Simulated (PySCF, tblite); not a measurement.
**C3H8BrF3Si2: geometry, infrared bands and NMR shifts**

Wanted: the infrared bands and NMR shifts of C3H8BrF3Si2 (`C[Si@@H](F)[C@@H](Br)[SiH2]C(F)F`), by calculation.

Programs: tblite 0.8.0 and PySCF 2.14.0, with density-fitted response routines of our own. Each step states its level of theory. These are calculated values for one molecule in the gas phase, unless marked as measured. Atoms are numbered from 0 throughout.

**1. The molecule as given**

17 atoms, charge 0, multiplicity 1; geometry from: force field or distance geometry start.

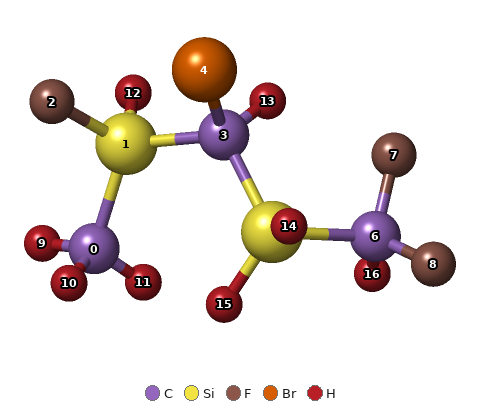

The starting geometry (carbon purple, silicon yellow, fluorine brown, bromine orange, hydrogen red), atoms numbered; sticks join atoms by distance.

**2. Geometry optimisation with GFN2-xTB**

The job: settings as JSON, then the geometry in Å.

```
{"job": {"kind": "relax", "xc": "GFN2-xTB", "basis": "xTB"}, "charge": 0, "multiplicity": 1}
C      2.087500    -0.913000    -0.428600
Si     1.708400     0.484500     0.718100
F      2.613200     1.828000     0.223300
C     -0.051800     0.990600     0.821400
Br    -0.134500     2.894700     0.533900
Si    -1.201800     0.160000    -0.351300
C     -2.491800    -0.741400     0.666600
F     -2.457000    -0.130000     1.928400
F     -3.741000    -0.562300     0.138400
H      3.126500    -1.240900    -0.225600
H      2.078300    -0.598500    -1.504200
H      1.435300    -1.785600    -0.234600
H      2.159100     0.130400     2.104000
H     -0.408000     0.782900     1.862000
H     -1.939600     1.231700    -1.066200
H     -0.565100    -0.710500    -1.312300
H     -2.224700    -1.808800     0.766400
```

Command:

```sh
OMP_NUM_THREADS=1 python probes_run.py task.json out
```

One launch serves the whole session: the jobs run in the order shown.

Log:

```text
step      E/eV     max force
  0    -877.70010    3.039
  1    -878.01164    1.149
  2    -878.12110    0.738
  3    -878.17410    0.689
  4    -878.23659    0.568
  5    -878.25447    0.401
  6    -878.27638    0.293
  7    -878.28964    0.329
  8    -878.30276    0.270
  9    -878.31249    0.235
 10    -878.31980    0.198
 11    -878.32412    0.168
 12    -878.32707    0.139
 13    -878.32938    0.135
 14    -878.33159    0.133
 15    -878.33383    0.146
 16    -878.33574    0.150
 17    -878.33713    0.108
 18    -878.33832    0.135
 19    -878.33950    0.131
 20    -878.34046    0.083
 21    -878.34116    0.075
 22    -878.34173    0.063
 23    -878.34233    0.096
 24    -878.34302    0.096
 25    -878.34371    0.063
 26    -878.34433    0.084
 27    -878.34499    0.094
 28    -878.34585    0.107
 29    -878.34688    0.129
 30    -878.34794    0.104
 31    -878.34891    0.090
 32    -878.34981    0.102
 33    -878.35075    0.085
 34    -878.35171    0.099
 35    -878.35257    0.076
 36    -878.35340    0.086
 37    -878.35448    0.105
 38    -878.35601    0.109
 39    -878.35788    0.138
 40    -878.35981    0.118
 41    -878.36172    0.127
 42    -878.36388    0.148
 43    -878.36685    0.137
 44    -878.37063    0.141
 45    -878.37472    0.132
 46    -878.37862    0.153
 47    -878.37969    0.320
 48    -878.38430    0.345
 49    -878.39084    0.140
 50    -878.39633    0.117
 51    -878.40892    0.223
 52    -878.41564    0.146
 53    -878.42066    0.197
 54    -878.42705    0.186
 55    -878.43272    0.177
 56    -878.44011    0.164
 57    -878.44891    0.181
 58    -878.45737    0.212
 59    -878.46284    0.426
 60    -878.47398    0.301
 61    -878.48251    0.199
 62    -878.49264    0.166
 63    -878.49595    0.156
 64    -878.50131    0.166
 65    -878.50838    0.208
 66    -878.51617    0.259
 67    -878.52394    0.247
 68    -878.52817    0.217
 69    -878.53127    0.151
 70    -878.53514    0.139
 71    -878.53956    0.127
 72    -878.54264    0.122
 73    -878.54529    0.109
 74    -878.54741    0.116
 75    -878.54960    0.119
 76    -878.55220    0.153
 77    -878.55518    0.159
 78    -878.55835    0.121
 79    -878.56122    0.124
 80    -878.56347    0.122
 81    -878.56562    0.156
 82    -878.56790    0.152
 83    -878.57028    0.107
 84    -878.57235    0.110
 85    -878.57434    0.089
 86    -878.57642    0.136
 87    -878.57860    0.142
 88    -878.58061    0.108
 89    -878.58227    0.076
 90    -878.58350    0.079
 91    -878.58447    0.072
 92    -878.58529    0.067
 93    -878.58596    0.056
 94    -878.58646    0.044
 95    -878.58681    0.039
 96    -878.58708    0.034
 97    -878.58729    0.036
 98    -878.58750    0.038
 99    -878.58774    0.039
100    -878.58806    0.044
101    -878.58844    0.048
102    -878.58880    0.042
103    -878.58907    0.036
104    -878.58934    0.039
105    -878.58970    0.056
106    -878.59025    0.074
107    -878.59104    0.076
108    -878.59204    0.070
109    -878.59316    0.082
110    -878.59430    0.077
111    -878.59537    0.056
112    -878.59626    0.049
113    -878.59705    0.054
114    -878.59795    0.076
115    -878.59900    0.108
116    -878.59988    0.115
117    -878.60149    0.068
118    -878.60271    0.060
119    -878.60346    0.068
120    -878.60427    0.067
121    -878.60555    0.076
122    -878.60622    0.057
123    -878.60688    0.059
124    -878.60753    0.053
125    -878.60816    0.060
126    -878.60867    0.059
127    -878.60923    0.080
128    -878.60983    0.075
129    -878.61065    0.084
130    -878.61200    0.089
131    -878.61235    0.240
132    -878.61533    0.102
133    -878.61711    0.066
134    -878.61602    0.300
135    -878.61917    0.068
136    -878.61991    0.051
137    -878.62062    0.159
138    -878.62136    0.081
139    -878.62289    0.041
140    -878.62298    0.177
141    -878.62420    0.046
142    -878.62457    0.081
143    -878.62495    0.080
144    -878.62525    0.051
145    -878.62564    0.055
146    -878.62609    0.055
147    -878.62692    0.050
148    -878.62771    0.075
149    -878.62798    0.123
150    -878.62931    0.080
151    -878.63005    0.092
152    -878.63078    0.098
153    -878.63136    0.088
154    -878.63203    0.066
155    -878.63278    0.062
156    -878.63381    0.072
157    -878.63292    0.264
158    -878.63580    0.084
159    -878.63708    0.073
160    -878.63852    0.237
161    -878.64066    0.060
162    -878.64132    0.047
163    -878.64180    0.158
164    -878.64262    0.065
165    -878.64347    0.043
166    -878.64664    0.059
167    -878.64798    0.143
168    -878.64900    0.065
169    -878.64958    0.055
170    -878.64999    0.047
171    -878.65032    0.044
172    -878.65101    0.039
173    -878.65143    0.035
174    -878.65175    0.038
175    -878.65205    0.041
176    -878.65253    0.053
177    -878.65327    0.055
178    -878.65388    0.057
179    -878.65436    0.048
180    -878.65468    0.036
181    -878.65505    0.043
182    -878.65537    0.049
183    -878.65592    0.054
184    -878.65634    0.050
185    -878.65672    0.048
186    -878.65706    0.056
187    -878.65745    0.057
188    -878.65783    0.055
189    -878.65813    0.040
190    -878.65836    0.042
191    -878.65863    0.046
192    -878.65910    0.057
193    -878.65969    0.058
194    -878.66035    0.066
195    -878.66111    0.067
196    -878.66183    0.047
197    -878.66222    0.117
198    -878.66281    0.065
199    -878.66323    0.037
200    -878.66390    0.049
201    -878.66418    0.046
202    -878.66504    0.060
203    -878.66574    0.059
204    -878.66628    0.070
205    -878.66692    0.059
206    -878.66749    0.052
207    -878.66831    0.075
208    -878.66863    0.057
209    -878.66909    0.047
210    -878.66984    0.060
211    -878.67018    0.079
212    -878.67061    0.052
213    -878.67090    0.046
214    -878.67105    0.038
215    -878.67115    0.034
216    -878.67128    0.034
217    -878.67140    0.036
218    -878.67154    0.036
219    -878.67168    0.032
220    -878.67186    0.031
221    -878.67208    0.038
222    -878.67233    0.056
223    -878.67267    0.066
224    -878.67305    0.061
225    -878.67355    0.042
226    -878.67388    0.046
227    -878.67420    0.050
228    -878.67440    0.042
229    -878.67459    0.021
230    -878.67475    0.023
231    -878.67487    0.031
232    -878.67496    0.027
233    -878.67503    0.023
234    -878.67510    0.020
235    -878.67516    0.018
236    -878.67519    0.013
237    -878.67522    0.012
238    -878.67525    0.016
239    -878.67530    0.021
240    -878.67535    0.023
241    -878.67539    0.023
242    -878.67543    0.018
243    -878.67548    0.022
244    -878.67556    0.024
245    -878.67564    0.021
246    -878.67575    0.026
247    -878.67586    0.026
248    -878.67597    0.029
249    -878.67605    0.024
250    -878.67610    0.015
251    -878.67613    0.011
252    -878.67616    0.012
253    -878.67618    0.013
254    -878.67619    0.008
```

Relaxation path: (not every step is listed)

```csv
step,energy from step 0 (eV),largest force (eV/Å)
0,0.0000,3.0387
1,-0.3115,1.1486
2,-0.4210,0.7381
3,-0.4740,0.6893
4,-0.5365,0.5681
5,-0.5544,0.4011
6,-0.5763,0.2930
7,-0.5895,0.3285
8,-0.6027,0.2698
32,-0.6497,0.1021
56,-0.7400,0.1642
80,-0.8634,0.1220
104,-0.8892,0.0388
128,-0.9097,0.0746
152,-0.9307,0.0981
176,-0.9524,0.0530
200,-0.9638,0.0486
224,-0.9729,0.0606
248,-0.9759,0.0290
249,-0.9760,0.0239
250,-0.9760,0.0153
251,-0.9760,0.0114
252,-0.9761,0.0116
253,-0.9761,0.0128
254,-0.9761,0.0077
```

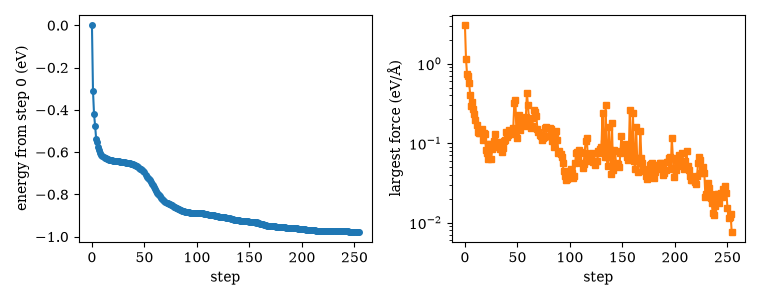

Energy and largest force along the relaxation.

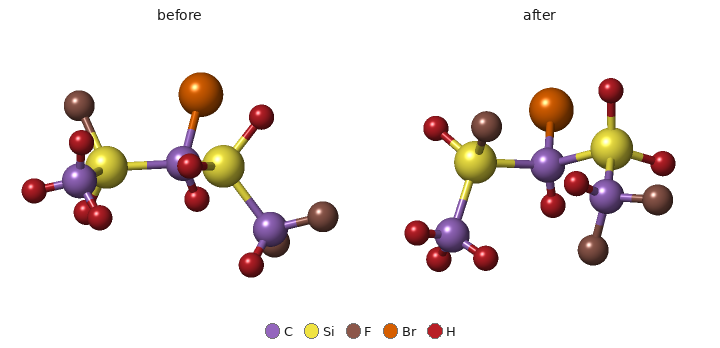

Before and after, at one scale.

Close pairs (by a distance rule), those that changed most:

```csv
bond,before (Å),after (Å),change (Å)
Si1–C3,1.834,1.917,+0.082
Si1–F2,1.694,1.622,-0.071
C3–Si5,1.841,1.906,+0.066
Si5–C6,1.874,1.935,+0.061
C3–Br4,1.927,1.979,+0.051
Si1–H12,1.500,1.452,-0.048
C0–Si1,1.847,1.886,+0.039
C6–F7,1.403,1.368,-0.034
```

The next job starts from the end point, and lists it.

**3. Vibrational analysis with GFN2-xTB**

The job: settings as JSON, then the geometry in Å.

```
{"job": {"kind": "ir", "xc": "GFN2-xTB", "basis": "xTB"}, "charge": 0, "multiplicity": 1}
C      1.859241    -1.378139     0.942690
Si     1.606162     0.360452     0.257511
F      1.289218     0.241837    -1.328970
C      0.011735     1.131818     0.990315
Br     0.285652     3.060812     1.334456
Si    -1.572840     1.065496    -0.067710
C     -1.804389    -0.782891    -0.590408
F     -1.608187    -1.610656     0.481281
F     -3.082859    -0.997227    -0.999716
H      2.601257    -1.911940     0.356931
H      0.938024    -1.955078     0.915487
H      2.204160    -1.359778     1.971700
H      2.736905     1.268447     0.333564
H     -0.175390     0.720029     1.981790
H     -2.725144     1.454156     0.743826
H     -1.424815     1.847595    -1.292079
H     -1.145728    -1.142904    -1.391117
```

Log:

```text
mode    cm-1     km/mol
  1      26.1      1.48
  2      45.8      4.94
  3      48.0      1.95
  4      67.0      3.02
  5     111.7      5.08
  6     119.4      0.68
  7     124.5      2.00
  8     127.1      3.15
  9     163.7      6.78
 10     228.9     13.67
 11     236.4     10.15
 12     284.7     10.80
 13     289.2     16.06
 14     440.9     32.97
 15     481.0      9.39
 16     539.9     37.95
 17     574.4      2.26
 18     617.8     81.00
 19     637.2    100.96
 20     670.4    114.85
 21     672.1     13.18
 22     718.6     88.50
 23     743.9    187.82
 24     751.6    246.82
 25     804.4     98.49
 26     819.9     30.54
 27     833.1    170.08
 28     849.6    241.17
 29     995.3    138.65
 30    1063.9     73.08
 31    1078.3     71.12
 32    1140.9      9.08
 33    1235.0     20.48
 34    1275.3      2.50
 35    1377.4     30.96
 36    1464.1      2.33
 37    1470.4      1.61
 38    2303.1    249.44
 39    2318.7    164.34
 40    2366.5    196.90
 41    2908.0     28.75
 42    2962.0      4.09
 43    3034.4      8.90
 44    3049.0     16.39
 45    3051.7      5.17
```

Which atoms move in the most intense modes:

```
cm⁻¹  km/mol                                  atoms
 744   187.8                     H15 49 %, H14 41 %
 752   246.8    F2 17 %, Si1 15 %, C0 12 %, C3 11 %
 833   170.1  H10 26 %, H11 25 %, Si1 15 %, C0 15 %
 850   241.2   H9 26 %, Si1 21 %, C3 13 %, H11 12 %
 995   138.7              C6 63 %, F7 22 %, F8 12 %
2303   249.4                               H14 94 %
2319   164.3                               H15 94 %
2366   196.9                               H12 97 %
```

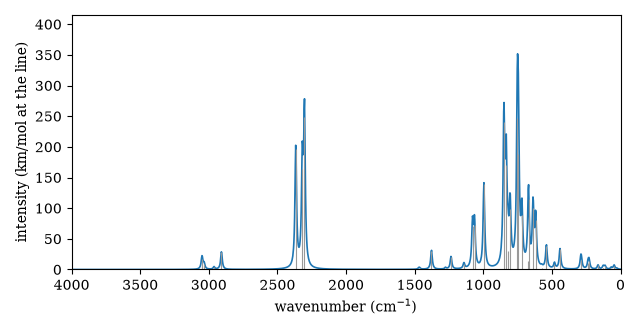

The infrared spectrum from these modes, unscaled. Lines are broadened to a width of 14 cm⁻¹ (Lorentzian).

**4. Shielding tensors: PBE0/pcSseg-1**

Settings changed since step 3:

```diff
@@ -1,2 +1,2 @@
-{"job": {"kind": "ir", "xc": "GFN2-xTB", "basis": "xTB"}, "charge": 0, "multiplicity": 1}
+{"job": {"kind": "nmr", "xc": "PBE0", "basis": "pcSseg-1"}, "charge": 0, "multiplicity": 1}
 C      1.859241    -1.378139     0.942690
```

Level: GIAO PBE0/pcSseg-1 NMR shielding, non-relativistic, gas phase.

Log:

```text
coarse grid: 71376 points
cycle   1  E = -3570.4435318125  dE = -4.982e-01  |g| = 1.082e+00  |ddm| = 3.767e+00
cycle   2  E = -3570.3319720330  dE =  1.116e-01  |g| = 1.280e+00  |ddm| = 1.311e+00
cycle   3  E = -3570.5673253913  dE = -2.354e-01  |g| = 2.089e-01  |ddm| = 8.842e-01
cycle   4  E = -3570.5728136390  dE = -5.488e-03  |g| = 5.535e-02  |ddm| = 1.347e-01
cycle   5  E = -3570.5732850264  dE = -4.714e-04  |g| = 1.555e-02  |ddm| = 5.106e-02
cycle   6  E = -3570.5733446787  dE = -5.965e-05  |g| = 4.221e-03  |ddm| = 1.774e-02
cycle   7  E = -3570.5733488998  dE = -4.221e-06  |g| = 1.219e-03  |ddm| = 4.454e-03
final grid: 148344 points
cycle   8  E = -3570.5733382895  dE =  1.995e-07  |g| = 1.591e-03  |ddm| = 2.827e-03
cycle   9  E = -3570.5733376536  dE =  6.360e-07  |g| = 2.265e-03  |ddm| = 3.003e-03
cycle  10  E = -3570.5733388895  dE = -1.236e-06  |g| = 2.123e-04  |ddm| = 1.853e-03
cycle  11  E = -3570.5733389017  dE = -1.222e-08  |g| = 2.268e-05  |ddm| = 2.128e-04
cycle  12  E = -3570.5733389018  dE = -5.002e-11  |g| = 6.556e-06  |ddm| = 1.720e-05
converged SCF energy = -3570.5733389018

GIAO shielding tensors (ppm)
atom      isotropic    diamagn.    paramagn.     s11        s22        s33       span
  0 C      185.993     256.745     -70.752    176.482    185.613    195.885     19.403
  1 Si     311.535     879.134    -567.599    288.134    308.671    337.800     49.666
  2 F      369.512     473.677    -104.166    355.128    357.490    395.917     40.790
  3 C      165.779     258.688     -92.909    148.908    159.399    189.029     40.121
  4 Br    2347.356    3121.603    -774.247   1931.670   2080.932   3029.467   1097.797
  5 Si     392.131     879.455    -487.324    364.399    381.220    430.773     66.374
  6 C       60.816     249.220    -188.404     40.426     64.717     77.305     36.879
  7 F      329.377     476.502    -147.126    194.852    327.693    465.585    270.733
  8 F      324.469     469.724    -145.255    198.097    322.263    453.045    254.948
  9 H       31.220      29.365       1.856     26.755     27.705     39.201     12.445
 10 H       30.843      34.074      -3.232     25.061     30.389     37.078     12.017
 11 H       31.529      29.584       1.945     27.236     28.865     38.485     11.250
 12 H       26.218      28.383      -2.165     22.591     25.561     30.500      7.909
 13 H       29.328      32.926      -3.598     22.655     28.734     36.595     13.940
 14 H       27.197      28.198      -1.000     22.999     26.166     32.427      9.428
 15 H       27.330      28.567      -1.236     24.067     26.202     31.722      7.654
 16 H       25.190      31.084      -5.894     22.509     26.113     26.949      4.439
```

Wall time 1.7 min (1 thread of Arm Neoverse N1, shared host); peak memory 1 GiB.

The references, computed at this level on geometries of the same kind, shield at (ppm): 1H TMS 31.72, 13C TMS 186.9, 29Si TMS 349.2, 19F CFCl3 170.9, 79Br HBr 2622. Their shielding less the atom's gives the shift. The references are single molecules in the gas phase, so shifts against H2O, NH3, PH3, H3PO4 or CFCl3 are not on the usual liquid scales and can be off by tens of ppm. Atoms listed in one row are averaged.

```
       atoms                                  environment  σ (ppm)  δ (ppm)  δ scaled to CDCl3
          C6                  sp3 CH bonded to 2 F and Si     60.8    126.1              121.2
          C3                 sp3 CH bonded to Br and 2 Si    165.8     21.1                3.9
          C0                   methyl carbon bonded to Si    186.0      0.9               -1.0
         H16   hydrogen on an sp3 CH bonded to 2 F and Si    25.19     6.53               6.26
         H12       hydrogen on a silicon bonded to 2 C, F    26.22     5.50                  –
         H14          hydrogen on a silicon bonded to 2 C    27.20     4.52                  –
         H15          hydrogen on a silicon bonded to 2 C    27.33     4.39                  –
         H13  hydrogen on an sp3 CH bonded to Br and 2 Si    29.33     2.39               2.36
H9, H10, H11     hydrogen on a methyl carbon bonded to Si    31.20     0.52               0.60
         Si1                  silicon bonded to 2 C, F, H    311.5     37.6                  –
         Si5                   silicon bonded to 2 C, 2 H    392.1    -43.0                  –
          F8                      fluorine of a CF2 group    324.5   -153.5                  –
          F7                      fluorine of a CF2 group    329.4   -158.4                  –
          F2                        fluorine bonded to Si    369.5   -198.6                  –
         Br4                          bromine bonded to C     2347      275                  –
```

The scaled column applies a straight-line fit of computed shieldings to shifts measured in CDCl3, with any fitted terms for Cl, Br or S neighbours, and one for carbons that bear F (root-mean-square error 0.16 ppm for H, 1.9 ppm for C).

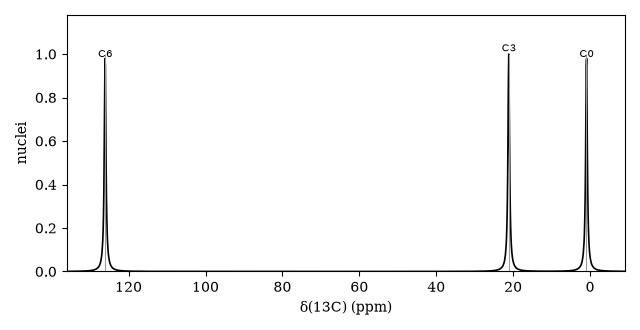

13C lines at the computed shifts, without couplings. Lines are broadened to a width of 0.50 ppm (Lorentzian).

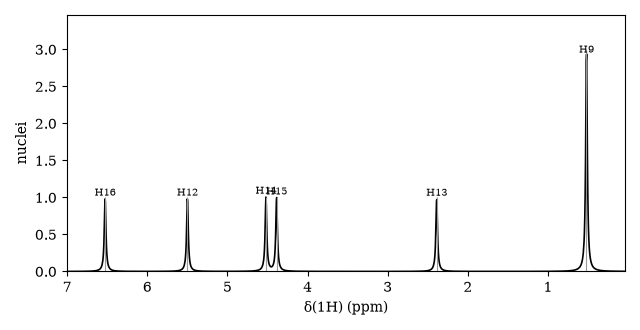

1H lines at the computed shifts, without couplings. Lines are broadened to a width of 0.02 ppm (Lorentzian).

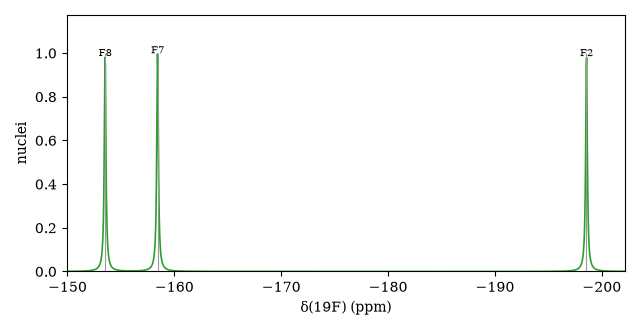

19F lines at the computed shifts, without couplings. Lines are broadened to a width of 0.18 ppm (Lorentzian).

Charges from the same density, by scheme (e):

```
atoms  Mulliken    IAO  Hirshfeld  ESP fit
   C0     -0.67  -0.75      -0.21    -0.79
  Si1      1.12   1.22       0.44     1.00
   F2     -0.43  -0.54      -0.20    -0.34
   C3     -0.82  -0.72      -0.19    -0.91
  Br4     -0.14  -0.05      -0.02     0.00
  Si5      0.68   0.76       0.31     0.37
   C6      0.24   0.18       0.06     0.28
   F7     -0.32  -0.31      -0.11    -0.20
   F8     -0.31  -0.30      -0.11    -0.24
```

ESP fit charges:

C0 -0.79; Si1 1.00; F2 -0.34; C3 -0.91; Br4 0.00; Si5 0.37; C6 0.28; F7 -0.20; F8 -0.24; H9 0.20; H10 0.20; H11 0.20; H12 -0.15; H13 0.36; H14 -0.03; H15 -0.04; H16 0.09

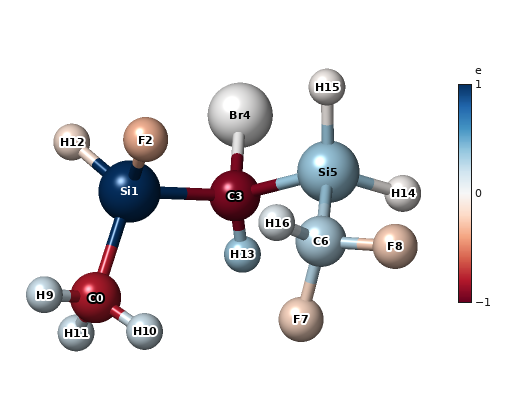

ESP fit charges, as colours on the atoms.

Mayer bond orders: C0–Si1 0.96, Si1–F2 0.89, Si1–C3 0.79, C3–Br4 0.98, C3–Si5 0.80, Si5–C6 0.84, C6–F7 0.88, C6–F8 0.92.

**5. What came out**

| quantity | value |
| --- | --- |
| strongest single infrared mode (GFN2-xTB) | 2303 cm⁻¹, 249 km/mol |
| zero-point energy (GFN2-xTB) | 64.5 kcal/mol |
| 13C shifts against TMS (PBE0/pcSseg-1) | 126.1, 21.1, 0.9 ppm |
| 1H shifts against TMS (PBE0/pcSseg-1, means over atoms taken as alike) | 6.53, 5.50, 4.52, 4.39, 2.39, 0.52 ppm |
| 29Si shifts against TMS (PBE0/pcSseg-1) | 37.6, -43.0 ppm |
| 19F shifts against CFCl3 (PBE0/pcSseg-1) | -153.5, -158.4, -198.6 ppm |
| 79Br shifts against HBr (PBE0/pcSseg-1) | 275 ppm |

What this shows: Relaxing lowered the energy by 0.976 eV in 254 steps; the close pair that moved most is Si1–C3, from 1.834 to 1.917 Å. All 45 modes are real, so the xTB geometry is a minimum. The strongest single mode, at 2303 cm⁻¹, moves mainly H14. GFN2-xTB is a fitted tight-binding method: band positions and strengths are rough. Its intensities can rank the bands wrongly. C3 stands next to heavy halogen, whose spin-orbit shielding this run leaves out, so the computed shift lies too far downfield, most of all for carbon beside Br or I. H16 (hydrogen on an sp3 CH bonded to 2 F and Si) lies farthest downfield among hydrogen, at 6.53 ppm; its carbon carries F, an electronegative neighbour. At PBE0/pcSseg-1: The largest span, 1098 ppm, is at Br4, where the paramagnetic term is -774 ppm. Spin-orbit coupling is left out, which matters for shieldings and couplings at and beside the heavy atoms.
